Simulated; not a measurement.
# GaAg2: what a guessed cell relaxes into, part 2 of 2

The task: take a trial cell of GaAg2 to zero force and stress.

DFT PBE, scalar-relativistic, plane waves, PAW.

## (4) Another rough relaxation

The end of the coarse run is made exact in the group found at a tolerance of 0.06 Å and reduced to its primitive cell.

input.yaml reads:

```yaml
crystal:
  lattice:
    - [4.7902274341, 0.0, 0.0]
    - [-2.3951137171, 4.1484586479, 0.0]
    - [0.0, 0.0, 2.790799501]
  atoms:
    - { symbol: Ga, position: [0.0, 0.0, 0.0] }
    - { symbol: Ag, position: [0.3333333333, 0.6666666667, 0.5] }
    - { symbol: Ag, position: [0.6666666667, 0.3333333333, 0.5] }
basis:
  ecutwfc: 420
kpoints:
  mp_grid: { grid: [6, 6, 6] }
hamiltonian:
  xc: pbe
scf:
  occupations: { method: gaussian, width: 0.1 }
  lower_state_search: "off"
output:
  forces: true
  stress: true
  eigenvalues: true
relax:
  adjacent_minimum: "off"
  f_tol: 0.04
  max_steps: 70
  cell: { stress_tol: 0.4 }
```

On the command line:

```sh
$ dft run input.yaml --threads 1 --pin off --max-ram 2048MiB --backend cpu --events-out ev --progress --plain --runs-dir out
```

Output, cut to the lines that bear on the results:

```text
[...]
relax step   4: F+E_penalty+E_count = -18963.90776760 eV  Δ(F+E_penalty+E_count) = +2.382e-4 eV  max|allowed force component| = 1.311e-17 eV/Å  Δτ_max = 0.0000 Å  P = -0.017 GPa  Ω = 54.861 Å³  stress off target by 4.84e-2 GPa  SCF on the basis re-selected at this cell (its energy is not [...]
SCF converged after 6 iterations
Free energy (F): -18963.907768 eV
[...]
E sigma→0 (E₀):  -18963.906903 eV
Entropy (-TS):   -0.001730 eV (-0.577 meV/atom)
Fermi energy:    14.330011 eV
[...]
--- Forces (eV/Å), atoms counted from 1 ---
  atom   1  Ga    -0.00000000     0.00000000     0.00000000
  atom   2  Ag    -0.00000000     0.00000000     0.00000000
  atom   3  Ag     0.00000000    -0.00000000     0.00000000
[...]
--- Stress (GPa, compression-positive) ---
       -0.000551      -0.000000       0.000000
        0.000000      -0.000551       0.000000
        0.000000       0.000000      -0.048445
  P = ⅓ Tr σ = -0.0165 GPa (-0.165 kbar)
--- Band table (eV; the first three rows and the last of 28) ---
[...]
--- Relaxed structure (3 steps of the walk, 3 accepted, 1 SCFs on fresh bases) ---
  F+E_penalty+E_count = -18963.90776760 eV   max|allowed force component| = 1.311e-17 eV/Å   (the final SCF, on the basis selected at the relaxed cell)
  cell:  # Å, volume = 54.8606 Å³
    - [4.787945344316196, 2.885377880480164e-11, 0.0]
    - [-2.393972672183086, 4.146482300094829, 0.0]
    - [0.0, 0.0, 2.763319937308247]
  atoms:
    - { symbol: Ga, position: [-1.5314696773739919e-35, -6.190025767378976e-35, 0.0] }
    - { symbol: Ag, position: [0.33333333333333326, 0.6666666666666666, 0.49999999999999994] }
    - { symbol: Ag, position: [0.6666666666666666, 0.33333333333333326, 0.49999999999999994] }
```

Run time: 7.5 s. Hardware: 1 thread of Intel Xeon 6975P-C (Granite Rapids), shared host; peak memory 0.4 GiB.

## (5) Relaxation on the finer mesh

The end of the coarse run is made exact in the group found at a tolerance of 0.06 Å and reduced to its primitive cell.

input.yaml reads:

```yaml
crystal:
  lattice:
    - [4.7879453443, 0.0, 0.0]
    - [-2.3939726722, 4.1464823001, 0.0]
    - [0.0, 0.0, 2.7633199373]
  atoms:
    - { symbol: Ga, position: [0.0, 0.0, 0.0] }
    - { symbol: Ag, position: [0.3333333333, 0.6666666667, 0.5] }
    - { symbol: Ag, position: [0.6666666667, 0.3333333333, 0.5] }
basis:
  ecutwfc: 420
kpoints:
  mp_grid: { grid: [12, 12, 16] }
hamiltonian:
  xc: pbe
scf:
  occupations: { method: gaussian, width: 0.1 }
output:
  forces: true
  stress: true
  eigenvalues: true
  write_density: true
  write_potential: true
  elf: true
  volumetric_format: npy
relax:
  adjacent_minimum: "off"
  f_tol: 0.01
  max_steps: 80
  cell: { stress_tol: 0.05 }
```

On the command line:

```sh
$ dft run input.yaml --threads 1 --pin off --max-ram 2048MiB --backend cpu --events-out ev --progress --plain --runs-dir out
```

Output, cut to the lines that bear on the results:

```text
Warning: RAYON_NUM_THREADS=1 ignored (pool sized by the plan → 1); use --threads N
[...]
[... 4 set-up lines as earlier in the session ...]
[...]
Crystal: 3 atoms, lattice volume = 54.861 Å³
Basis set: ecut = 420 eV, 1065 PW (Γ), exchange–correlation on 72×72×40 points (8 copies of the dense FFT grid, shifted against one another)
Bands: 31, of which v1, the nominal top of the filled ones, is band 26 counted from 1 (25 counted from 0)
[... 1 set-up line as earlier in the session ...]
Space group: P6/mmm (ITA 191), of the structure as read, at distance tolerance 3.8e-5 Å
k-points: 171 of 2304
[...]
SCF iter   1: F=—  HF=-18963.826937 eV  |F-HF|=—  |Δ(HF+E_count)|=         —  Δρ=1.56e-3  dr2=1.12e-3  ethr=1.77e-3  ⟨swp⟩=5.4  Hψ=18308  notcnv=0
[...]
  atom   2  Ag     0.00000000     0.00000000     0.00000000
  atom   3  Ag     0.00000000    -0.00000000    -0.00000000
[...]
--- Stress (GPa, compression-positive) ---
        0.013649       0.000000       0.000000
        0.000000       0.013649       0.000000
        0.000000       0.000000      -0.028868
  P = ⅓ Tr σ = -0.0005 GPa (-0.005 kbar)
--- Band table (eV; the first three rows and the last of 171) ---
[...]
--- Relaxed structure (3 steps of the walk, 3 accepted, 1 SCFs on fresh bases) ---
  F+E_penalty+E_count = -18963.83212219 eV   max|allowed force component| = 1.388e-17 eV/Å   (the final SCF, on the basis selected at the relaxed cell)
  cell:  # Å, volume = 55.1601 Å³
    - [4.772980772813941, 2.8777355726346906e-11, 0.0]
    - [-2.3864903864318925, 4.133522601017167, 0.0]
    - [0.0, 0.0, 2.795856335364952]
  atoms:
    - { symbol: Ga, position: [-1.5297175468020481e-35, 5.160813445246093e-36, 0.0] }
    - { symbol: Ag, position: [0.33333333333333337, 0.6666666666666666, 0.5000000000000001] }
    - { symbol: Ag, position: [0.6666666666666667, 0.3333333333333333, 0.5000000000000001] }
```

Run time: 34 s. Hardware: 1 thread of Intel Xeon 6975P-C (Granite Rapids), shared host; peak memory 0.54 GiB.

Step by step:

```
step  E - E(step 1) (eV/cell)  largest force component (eV/Å)  pressure (GPa)  volume (Å³)
   1                   0.0000                          0.0000            0.48        54.86
   2                  -0.0040                          0.0000           -0.11        55.25
   3                  -0.0041                          0.0000            0.00        55.16
   4                  -0.0042                          0.0000            0.00        55.16
```

Step 1 is the start. Step 4 repeats the geometry before it on a plane-wave basis chosen anew for that cell, so its energy need not be comparable with the rows above.

|  | before | after | change |
| --- | --- | --- | --- |
| a (Å) | 4.788 | 4.773 | -0.3 % |
| b (Å) | 4.788 | 4.773 | -0.3 % |
| c (Å) | 2.763 | 2.796 | +1.2 % |
| volume (Å³/atom) | 18.29 | 18.39 | +0.5 % |
| shortest distance (Å) | 2.763 | 2.756 | -0.3 % |
| space group (0.01 Å) | P6/mmm | P6/mmm | same |

The run keeps the 24 symmetry operations of the start, so it could not have lowered the symmetry.

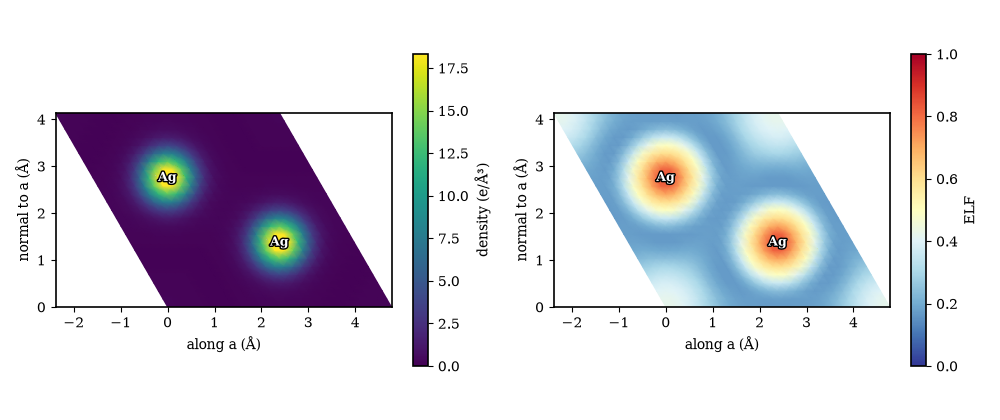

Density (left) and ELF (right) in a lattice plane of the grid's cell (edges 4.77 and 4.77 Å, at 0.500 of the third edge), which holds Ag. Only atoms in the plane are labelled; the density scale stops at 18.33 e/Å³. Both are smooth fields of the valence electrons: close to the nuclei they are not physical.

## (6) Outcome

This closing draws on all 2 parts. Changes of volume or cell count from the first structure of part 1.

```
                              quantity                                                                       value
symmetry at the end (tolerance 0.05 Å)                                                space group P6/mmm (No. 191)
                     conventional cell  a = 4.773 Å, b = 4.773 Å, c = 2.796 Å, α = 90.00°, β = 90.00°, γ = 120.00°
                                volume                                                               18.39 Å³/atom
              energy over the elements                                                               +0.10 eV/atom
                       gap on the mesh                                                                none (metal)
```

In words: The space group P6/mmm (No. 191) is kept, and the volume per atom shrinks by 10.5 % from the first guess. With a positive formation energy it can't be a ground state. No finished test with a distortion of lower symmetry is shown, so the end may be a saddle point.
